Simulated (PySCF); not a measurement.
## Geometry relaxation, with input and output: Ge₂NH₆ (charge +1) (part 1 of 2)

Ge₂NH₆, charge +1, computed with PBE0-D3(BJ)/def2-SVP geometry optimisation, gas phase (PySCF 2.14.0).

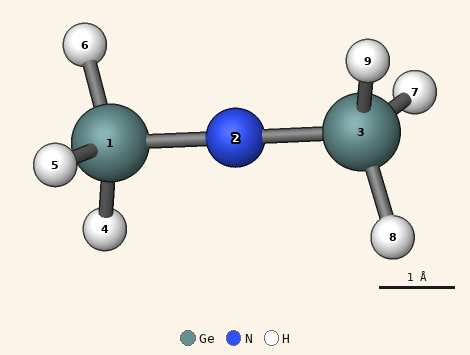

*The input geometry (ball-and-stick view, seen at a tilt; atoms are numbered from 1 in the order of the input). Sticks mark near contacts.*

Input file
```
{"job": {"xc": "PBE0", "basis": "def2-SVP", "d3": "d3bj", "grid": 2, "kind": "geom", "shake": 0.01}, "charge": 1, "multiplicity": 1}
Ge    -1.740675     0.082253    -0.001375
N     -0.005842    -0.008697    -0.000904
Ge     1.741055    -0.110287    -0.002368
H     -2.023223     1.576212    -0.188317
H     -2.204895    -0.747596    -1.179906
H     -2.196515    -0.431430     1.328812
H      2.193888     0.512243     1.311532
H      2.214727     0.678720    -1.209881
H      2.065729    -1.574566    -0.066141
```

The first line tells a small driver script what to run in PySCF; the rest is the geometry in Å.

Hardware: 1 CPU thread, shared host.

Launch command:
```bash
OMP_NUM_THREADS=1 python <driver script> task.json out
```

Log
```
step   0  E = -4210.74896640  max force = 0.042477
step   1  E = -4210.76515123  max force = 0.012121
step   2  E = -4210.76859117  max force = 0.011347
step   3  E = -4210.77917778  max force = 0.014642
step   4  E = -4210.78339669  max force = 0.024361
step   5  E = -4210.78957269  max force = 0.022254
step   6  E = -4210.83133986  max force = 0.064353
step   7  E = -4208.04075932  max force = 9.913487
step   8  E = -4210.69905565  max force = 0.683291
step   9  E = -4210.83744860  max force = 0.102872
step  10  E = -4210.86211228  max force = 0.045019
step  11  E = -4210.88286740  max force = 0.035260
step  12  E = -4210.89148615  max force = 0.017271
step  13  E = -4210.89511123  max force = 0.010071
step  14  E = -4210.89961244  max force = 0.013594
step  15  E = -4210.90747146  max force = 0.012150
step  16  E = -4210.90654351  max force = 0.021579
step  17  E = -4210.90917259  max force = 0.053080
step  18  E = -4210.89877333  max force = 0.121608
step  19  E = -4210.91446237  max force = 0.018878
step  20  E = -4210.91815203  max force = 0.027331
step  21  E = -4210.92082972  max force = 0.024359
step  22  E = -4210.92358288  max force = 0.020209
step  23  E = -4210.92681912  max force = 0.034468
step  24  E = -4210.92877011  max force = 0.017094
step  25  E = -4210.93117457  max force = 0.020326
step  26  E = -4210.93373362  max force = 0.017109
step  27  E = -4210.93592635  max force = 0.007753
step  28  E = -4210.93656873  max force = 0.005924
step  29  E = -4210.93687467  max force = 0.003883
step  30  E = -4210.93698665  max force = 0.002013
step  31  E = -4210.93709958  max force = 0.001028
step  32  E = -4210.93715977  max force = 0.001086
step  33  E = -4210.93725806  max force = 0.001826
step  34  E = -4210.93736276  max force = 0.002338
step  35  E = -4210.93748209  max force = 0.002809
step  36  E = -4210.93759513  max force = 0.002067
step  37  E = -4210.93763157  max force = 0.000541
step  38  E = -4210.93763518  max force = 0.000315
optimisation converged
```

Trajectory as extended XYZ (Å, eV, eV/Å), 39 frames, from step=0 to step=38
```
9
Properties=species:S:1:pos:R:3:forces:R:3 step=0 energy=-114580.31556
Ge   -1.7407    0.0823   -0.0014   -2.1843  -0.4211   0.4810
N    -0.0058   -0.0087   -0.0009    0.3667  -0.1709  -0.2515
Ge    1.7411   -0.1103   -0.0024    1.9778   1.4043  -0.0131
H    -2.0232    1.5762   -0.1883    0.1297   0.4202  -0.1855
H    -2.2049   -0.7476   -1.1799   -0.1359  -0.0798  -0.6165
H    -2.1965   -0.4314    1.3288   -0.4090  -0.0688   0.5981
H     2.1939    0.5122    1.3115    0.1317  -0.0869   0.4127
H     2.2147    0.6787   -1.2099    0.1958  -0.0635  -0.3944
H     2.0657   -1.5746   -0.0661   -0.0724  -0.9335  -0.0307
9
Properties=species:S:1:pos:R:3:forces:R:3 step=1 energy=-114580.75597
Ge   -1.8200    0.0223    0.0433   -0.5279  -0.4722   0.0165
N    -0.0013   -0.0216   -0.0061    0.0817   0.0285  -0.0868
Ge    1.8253   -0.0294   -0.0181    0.4836   0.6233   0.1411
H    -1.9575    1.5619   -0.1901    0.2414  -0.0290  -0.0493
H    -2.2590   -0.7639   -1.2122   -0.0115   0.1600   0.0237
H    -2.3776   -0.4517    1.3831    0.0297   0.0633   0.0259
H     2.2860    0.5336    1.3396   -0.0028  -0.1358  -0.0489
H     2.3371    0.6967   -1.2673   -0.0421  -0.1317  -0.0173
H     2.0113   -1.5710   -0.0806   -0.2521  -0.1063  -0.0048
9
Properties=species:S:1:pos:R:3:forces:R:3 step=2 energy=-114580.84958
Ge   -1.8261   -0.0148    0.0426   -0.2637  -0.5835  -0.0987
N     0.0017   -0.0130   -0.0081    0.0544   0.0441  -0.0929
Ge    1.8343    0.0126   -0.0117    0.2161   0.5465   0.2520
H    -1.8728    1.5267   -0.1953    0.2503   0.0906   0.0034
H    -2.2796   -0.7653   -1.2220   -0.0602   0.1141   0.0523
H    -2.3790   -0.4684    1.3908    0.0206   0.0749   0.0263
H     2.3117    0.5404    1.3475    0.0486  -0.0791  -0.0607
H     2.3476    0.7018   -1.2763   -0.0100  -0.0983  -0.0485
H     1.9064   -1.5431   -0.0757   -0.2561  -0.1093  -0.0331
9
Properties=species:S:1:pos:R:3:forces:R:3 step=3 energy=-114581.13765
Ge   -1.8355   -0.1333    0.0244    0.6509  -0.5586   0.1418
N     0.0115    0.0103   -0.0285    0.0158  -0.1240  -0.1438
Ge    1.8561    0.1353    0.0157   -0.7529   0.4398  -0.0209
H    -1.5440    1.3813   -0.2066    0.2890   0.3789   0.0805
H    -2.3758   -0.7777   -1.2396   -0.0999  -0.0472  -0.0959
H    -2.3579   -0.5245    1.4022   -0.0628   0.0694  -0.0228
H     2.3944    0.5652    1.3647    0.1357   0.0302   0.1448
H     2.3802    0.7228   -1.2829    0.1397  -0.0570  -0.0835
H     1.5153   -1.4025   -0.0577   -0.3155  -0.1315  -0.0003
9
Properties=species:S:1:pos:R:3:forces:R:3 step=4 energy=-114581.25245
Ge   -1.8175   -0.2519    0.0102    1.0248   0.0715   0.4269
N     0.0242    0.0237   -0.0953    0.7425  -0.8568  -0.0815
Ge    1.8562    0.2473    0.0224   -1.2527   0.6010  -0.0768
H    -1.0983    1.1307   -0.2051   -0.4314   1.0047  -0.0024
H    -2.4803   -0.7839   -1.2319   -0.0689  -0.1658  -0.2870
H    -2.2883   -0.5814    1.4192   -0.0961  -0.0070  -0.0023
H     2.4106    0.5682    1.3848    0.1808   0.0319   0.3275
H     2.4697    0.7132   -1.2749    0.1961  -0.0472  -0.2223
H     0.9680   -1.0889   -0.0378   -0.2951  -0.6324  -0.0820
9
Properties=species:S:1:pos:R:3:forces:R:3 step=5 energy=-114581.42051
Ge   -1.7966   -0.2153    0.0300    0.6131   0.3142  -0.0259
N     0.0402    0.0098   -0.0769    1.1443  -0.7016  -0.1206
Ge    1.8582    0.2239    0.0112   -1.0594   0.6977   0.0935
H    -1.3786    1.2967   -0.1998   -0.1886   0.1061   0.1480
H    -2.4050   -0.7949   -1.2349   -0.0191  -0.1414  -0.0387
H    -2.3185   -0.5753    1.4149   -0.0045  -0.0246  -0.0053
H     2.4118    0.5626    1.3845    0.1270  -0.0442   0.0790
H     2.4804    0.6957   -1.2897    0.1192  -0.1071  -0.0957
H     1.1523   -1.2263   -0.0478   -0.7321  -0.0991  -0.0343
9
Properties=species:S:1:pos:R:3:forces:R:3 step=6 energy=-114582.55705
Ge   -1.6859   -0.2185    0.0437   -0.9086   2.0842  -0.5457
N     0.1434   -0.0108   -0.1308    3.3092  -2.4015   0.1100
Ge    1.8876    0.2624   -0.0012   -0.1300   2.3655   0.2738
H    -1.6635    1.3721   -0.1899   -0.4972  -0.8339   0.3147
H    -2.3057   -0.8383   -1.2123    0.2253  -0.3264   0.1713
H    -2.2144   -0.6231    1.4152    0.2490  -0.2224   0.0383
H     2.4335    0.4832    1.4155    0.1672  -0.2515  -0.1175
H     2.6384    0.5736   -1.2940    0.0835  -0.2751   0.0005
H     0.8109   -1.0237   -0.0545   -2.4984  -0.1389  -0.2454
9
Properties=species:S:1:pos:R:3:forces:R:3 step=7 energy=-114506.62149
Ge   -1.5993   -0.2143    0.0260   -0.7902   3.0072  -1.2616
N     0.2680   -0.0995   -0.1496   -7.3407 506.5162 -203.1624
Ge    1.9374    0.1836    0.0002    0.2912   1.6670  -0.6123
H    -1.6976    1.3333   -0.1745   -0.6839  -0.4300   0.2652
H    -2.1910   -0.8798   -1.2146    0.1955  -0.3914   0.1385
H    -2.0565   -0.6653    1.4090    0.4633  -0.3105   0.0592
H     2.4383    0.3261    1.4392    0.3386  -0.4458  -0.0961
H     2.6725    0.4052   -1.3192    0.2996   0.1592   0.1980
H     0.2725   -0.4124   -0.0250    7.2266 -509.7720 204.4714
9
Properties=species:S:1:pos:R:3:forces:R:3 step=8 energy=-114578.95742
Ge   -1.6326   -0.2197    0.0344   -0.8159   2.8244  -0.6663
N     0.2210   -0.0644   -0.1390  -11.2790  31.2469  -4.5412
Ge    1.9143    0.2323    0.0015    0.7538   3.0119  -0.0353
H    -1.6780    1.3481   -0.1841   -0.7218  -0.6545   0.3022
H    -2.2350   -0.8626   -1.2153    0.2395  -0.3976   0.1477
H    -2.1233   -0.6465    1.4134    0.2916  -0.2869   0.0301
H     2.4381    0.4208    1.4288    0.3673  -0.3858  -0.0530
H     2.6537    0.5062   -1.3058    0.3298  -0.2221   0.0481
H     0.4861   -0.7373   -0.0422   10.8348 -35.1362   4.7678
9
Properties=species:S:1:pos:R:3:forces:R:3 step=9 energy=-114582.72328
Ge   -1.6583   -0.2198    0.0392   -0.8628   2.5054  -0.5847
N     0.1842   -0.0392   -0.1346    0.4033   1.8653  -0.2142
Ge    1.8998    0.2516    0.0004    0.3709   2.9585   0.1739
H    -1.6690    1.3600   -0.1876   -0.6532  -0.7669   0.3161
H    -2.2695   -0.8504   -1.2140    0.2374  -0.3743   0.1615
H    -2.1685   -0.6346    1.4147    0.2652  -0.2629   0.0308
H     2.4354    0.4589    1.4220    0.2799  -0.3328  -0.0761
H     2.6446    0.5473   -1.2993    0.2154  -0.3024   0.0067
H     0.6455   -0.8970   -0.0493   -0.2561  -5.2899   0.1860
9
Properties=species:S:1:pos:R:3:forces:R:3 step=10 energy=-114583.39441
Ge   -1.6726   -0.1732    0.0260   -0.5447   1.7587  -0.4117
N     0.2030   -0.0576   -0.1326    0.4707  -2.3150   0.0841
Ge    1.8611    0.3151    0.0118    1.5107   2.2929   0.1949
H    -1.8014    1.3706   -0.1851   -0.2762  -0.4326   0.2303
H    -2.2439   -0.8495   -1.2183    0.1867  -0.3602   0.1279
H    -2.1365   -0.6227    1.4072    0.2028  -0.2397   0.0007
H     2.4922    0.4678    1.3982    0.1213  -0.1726   0.0175
H     2.6618    0.5661   -1.2642    0.1128  -0.1560  -0.0371
H     0.6807   -1.0397   -0.0515   -1.7840  -0.3757  -0.2065
9
Properties=species:S:1:pos:R:3:forces:R:3 step=11 energy=-114583.95919
Ge   -1.6859   -0.0992    0.0019    0.0495   0.4237  -0.1521
N     0.2304   -0.1438   -0.1318   -0.8831  -0.9400  -0.0009
Ge    1.8316    0.4104    0.0295    1.8131   1.0704   0.0440
H    -1.9765    1.3793   -0.1741    0.0110   0.2629   0.0672
H    -2.1874   -0.8671   -1.2159    0.0663  -0.2471   0.0769
H    -2.0584   -0.6190    1.3869    0.0477  -0.1527  -0.0155
H     2.5892    0.4597    1.3613   -0.1274   0.0924   0.1699
H     2.7195    0.5754   -1.2077   -0.0896   0.1721  -0.1197
H     0.5818   -1.1187   -0.0587   -0.8875  -0.6817  -0.0698
9
Properties=species:S:1:pos:R:3:forces:R:3 step=12 energy=-114584.19372
Ge   -1.6763   -0.0557   -0.0156    0.2757  -0.0747   0.0104
N     0.2393   -0.2375   -0.1450    0.3175  -0.8881   0.0323
Ge    1.8357    0.4502    0.0317    0.3715  -0.1791  -0.0441
H    -1.9962    1.4258   -0.1564    0.1145   0.1189  -0.0070
H    -2.1464   -0.9029   -1.1955   -0.0796  -0.0274   0.0405
H    -1.9763   -0.6275    1.3694   -0.1357  -0.0133  -0.0077
H     2.5574    0.5246    1.3910   -0.1531   0.1750   0.0095
H     2.7222    0.6602   -1.2089   -0.1752   0.2530   0.0154
H     0.4849   -1.2605   -0.0790   -0.5357   0.6357  -0.0493
9
Properties=species:S:1:pos:R:3:forces:R:3 step=13 energy=-114584.29236
Ge   -1.6397   -0.0527   -0.0225    0.1876  -0.2051   0.0691
N     0.2648   -0.3217   -0.1409    0.2864  -0.5179   0.0257
Ge    1.8321    0.4501    0.0384   -0.0237  -0.3589  -0.1129
H    -1.8964    1.4444   -0.1483    0.1100   0.0655  -0.0370
H    -2.1484   -0.9070   -1.1819   -0.0676   0.0611  -0.0254
H    -1.9900   -0.6331    1.3500   -0.0870   0.0603   0.0058
H     2.5256    0.5838    1.4048   -0.0757   0.1240  -0.0118
H     2.6452    0.7599   -1.2265   -0.0851   0.2551   0.0495
H     0.4511   -1.3468   -0.0816   -0.2449   0.5159   0.0372
9
Properties=species:S:1:pos:R:3:forces:R:3 step=14 energy=-114584.41485
Ge   -1.5353   -0.0697   -0.0367   -0.1074  -0.2412  -0.0202
N     0.3260   -0.5221   -0.1355    0.2967   0.3589  -0.0605
Ge    1.8070    0.4226    0.0434   -0.6990  -0.2429  -0.2065
H    -1.5861    1.4524   -0.1448    0.0116   0.0273  -0.0682
H    -2.1540   -0.8850   -1.1726   -0.0103   0.1759  -0.1096
H    -2.0051   -0.6176    1.3165    0.0566   0.1344   0.0496
H     2.4293    0.6980    1.4164    0.1772  -0.1384  -0.0381
H     2.3598    1.0299   -1.2470    0.0623   0.2136   0.1069
H     0.4027   -1.5317   -0.0483    0.2123  -0.2877   0.3467
9
Properties=species:S:1:pos:R:3:forces:R:3 step=15 energy=-114584.62870
Ge   -1.3917   -0.0843   -0.0850   -0.4880  -0.2819  -0.3298
N     0.4073   -0.7383   -0.0849   -0.0658   0.1203  -0.0106
Ge    1.7075    0.4266    0.0663   -0.5479  -0.0504  -0.1909
H    -1.2062    1.4374   -0.1591   -0.0732  -0.0414  -0.0748
H    -2.0700   -0.8189   -1.2434    0.0213   0.2717  -0.1486
H    -2.0110   -0.5846    1.2274    0.1971   0.1829   0.0982
H     2.5678    0.7179    1.2958    0.2663  -0.4192  -0.0969
H     1.6730    1.3557   -1.1429    0.0656   0.2594   0.1707
H     0.3675   -1.7345    0.1173    0.6248  -0.0413   0.5827
9
Properties=species:S:1:pos:R:3:forces:R:3 step=16 energy=-114584.60345
Ge   -1.2876   -0.0928   -0.1249   -1.1066  -0.2421  -0.3958
N     0.4648   -0.8395   -0.0228   -1.0074  -1.1040   0.5289
Ge    1.5966    0.4486    0.1039    0.6208   0.5050  -0.2459
H    -0.9599    1.4158   -0.1343   -0.3793  -0.2058  -0.0486
H    -1.9398   -0.7448   -1.3470    0.0628   0.2972  -0.1511
H    -2.0356   -0.5941    1.1186    0.2339   0.2003   0.1280
H     2.8020    0.7386    0.9966    0.0759  -0.4332  -0.0389
H     1.0792    1.4563   -0.9161    0.3903   0.2596   0.1537
H     0.3246   -1.8111    0.3175    1.1096   0.7231   0.0698
9
Properties=species:S:1:pos:R:3:forces:R:3 step=17 energy=-114584.67499
Ge   -1.3486   -0.0916   -0.1004   -0.7262  -0.5333  -0.3313
N     0.4270   -0.8094   -0.0515   -0.6540  -2.7295   0.6005
Ge    1.5862    0.4494    0.0878    0.8519   0.7519  -0.1834
H    -1.0526    1.4207   -0.1457   -0.1317  -0.1214  -0.0403
H    -2.0313   -0.7542   -1.2995    0.0535   0.2756  -0.1277
H    -2.0386   -0.5707    1.1833    0.2054   0.1979   0.1017
H     2.6580    0.7365    1.1390    0.1216  -0.4406  -0.0227
H     1.3800    1.4540   -1.0394   -0.0191   0.2159   0.1601
H     0.4643   -1.8578    0.2179    0.2985   2.3836  -0.1569
9
Properties=species:S:1:pos:R:3:forces:R:3 step=18 energy=-114584.39201
Ge   -1.4310   -0.1088   -0.0864    0.0516  -0.1578  -0.3778
N     0.3932   -0.7839   -0.0442    1.1491   6.2533  -1.0815
Ge    1.8124    0.3750    0.0128   -2.5507  -1.0139   0.1106
H    -1.2304    1.4050   -0.1637   -0.0164   0.0426  -0.0840
H    -2.1134   -0.7859   -1.2761    0.0824   0.1339  -0.0908
H    -2.0962   -0.5514    1.2215    0.2476   0.0157   0.1037
H     2.7083    0.6721    1.2116    0.3860  -0.6126  -0.0780
H     1.6334    1.4518   -1.0439    0.0576   0.1148  -0.0934
H     0.3679   -1.6969    0.1601    0.5928  -4.7759   1.5912
9
Properties=species:S:1:pos:R:3:forces:R:3 step=19 energy=-114584.81893
Ge   -1.4308   -0.1078   -0.0906   -0.1870  -0.2433  -0.3176
N     0.3807   -0.7715   -0.0350    0.6482  -0.0258   0.2535
Ge    1.7055    0.4098    0.0601   -0.9707  -0.2079  -0.2256
H    -1.1930    1.4069   -0.1550   -0.0538  -0.0296  -0.0643
H    -2.0951   -0.7652   -1.3007    0.0638   0.1444  -0.0789
H    -2.1065   -0.5607    1.2077    0.2005   0.0618   0.0818
H     2.7566    0.6805    1.1363    0.1689  -0.6107  -0.0178
H     1.5680    1.4621   -1.0330   -0.0862   0.1517   0.0633
H     0.4589   -1.7774    0.2018    0.2163   0.7594   0.3056
9
Properties=species:S:1:pos:R:3:forces:R:3 step=20 energy=-114584.91933
Ge   -1.4190   -0.1198   -0.0996   -0.3414   0.2867  -0.4560
N     0.3931   -0.7418   -0.0014   -0.4929  -1.4054   0.5144
Ge    1.6816    0.3890    0.0775    0.3630   1.2205  -0.4427
H    -1.1695    1.4013   -0.1576   -0.1821  -0.1583  -0.0215
H    -2.0257   -0.7334   -1.3609    0.0270   0.0484  -0.0030
H    -2.1092   -0.5804    1.1861    0.1682   0.0079   0.0460
H     2.8746    0.6346    1.0064    0.0226  -0.6352  -0.0497
H     1.3859    1.4431   -0.9885    0.1169   0.2069   0.1993
H     0.4325   -1.7157    0.3295    0.3187   0.4285   0.2132
```

Run time: the PBE0-D3(BJ)/def2-SVP geometry optimisation behind this (9 atoms in its input) needed 2.6 min on one thread of Intel Xeon 6975P-C, with a peak memory of 0.53 GiB. The machine was shared with other jobs, which can slow a run.
